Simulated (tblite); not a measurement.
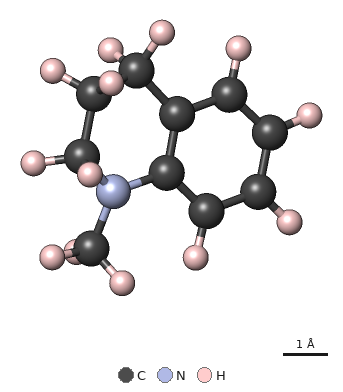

Starting structure of C₁₀H₁₃N. A ball-and-stick model, seen at a tilt.

All numbers below come from GFN2-xTB geometry optimisation, gas phase in tblite 0.8.0.

```xyz
24

C    -2.1263   -1.4707   -0.3978
N    -1.2509   -0.3729   -0.0266
C    -1.8167    0.8670    0.3586
C    -0.9641    2.0766    0.3455
C     0.4268    1.9313   -0.1443
C     0.9583    0.5474   -0.0913
C     2.3477    0.3662   -0.0992
C     2.9203   -0.8923   -0.0347
C     2.0915   -2.0145    0.0274
C     0.7113   -1.8352    0.0377
C     0.1589   -0.5756   -0.0250
H    -2.0765   -1.7324   -1.4705
H    -3.1947   -1.1463   -0.1967
H    -1.9743   -2.3620    0.2330
H    -2.7653    1.0801   -0.2347
H    -2.2152    0.7446    1.4204
H    -0.8936    2.4643    1.4123
H    -1.4719    2.8425   -0.2638
H     0.4309    2.3155   -1.1983
H     1.1544    2.6309    0.3760
H     2.9951    1.2433   -0.1423
H     3.9986   -0.9785   -0.0459
H     2.5210   -3.0100    0.0844
H     0.0231   -2.6997    0.0834
```

Q: Where does the relaxation end?

A: The largest moves after the best rigid fit, 1.33 Å, are those of H15 and H16. Largest moves by element: H 1.33 Å, C 0.49 Å, N 0.19 Å. Near-neighbour distances that change, for instance: C3–H16 1.141 → 1.094 Å, C1–H13 1.135 → 1.089 Å, C3–C4 1.480 → 1.523 Å, N2–C11 1.424 → 1.382 Å. Among the angles between lasting bonds that change: N2–C3–C4 118.9° → 109.7°, C3–C4–C5 117.6° → 108.7°, H15–C3–H16 102.4° → 107.9°. Among other motions, torsion angles change about C3–C4 by about 60°, C4–C5 by about 30°. Over 147 geometry steps the energy falls by 18.8 kcal/mol. The run took 5 s on 2 threads of AMD EPYC, on a shared host.

Final geometry:

```xyz
24

C    -2.1375   -1.4910   -0.0138
N    -1.2573   -0.3625    0.1585
C    -1.8174    0.9398   -0.1213
C    -0.9768    2.0146    0.5542
C     0.4211    1.9866   -0.0446
C     0.9657    0.5827   -0.0496
C     2.3335    0.3907   -0.1409
C     2.8900   -0.8756   -0.1653
C     2.0514   -1.9723   -0.0917
C     0.6835   -1.8047   -0.0019
C     0.1074   -0.5293    0.0215
H    -2.0378   -1.9546   -1.0037
H    -3.1670   -1.1581    0.1061
H    -1.9377   -2.2459    0.7483
H    -1.8645    1.1334   -1.2055
H    -2.8387    0.9641    0.2698
H    -0.9244    1.8015    1.6233
H    -1.4397    2.9930    0.4176
H     0.3875    2.3639   -1.0725
H     1.0910    2.6407    0.5177
H     2.9744    1.2601   -0.1973
H     3.9593   -1.0020   -0.2404
H     2.4607   -2.9722   -0.1092
H     0.0615   -2.6833    0.0484
```

The end point in the same view:

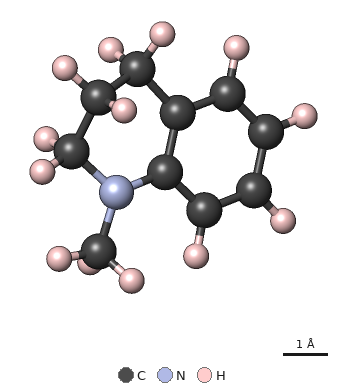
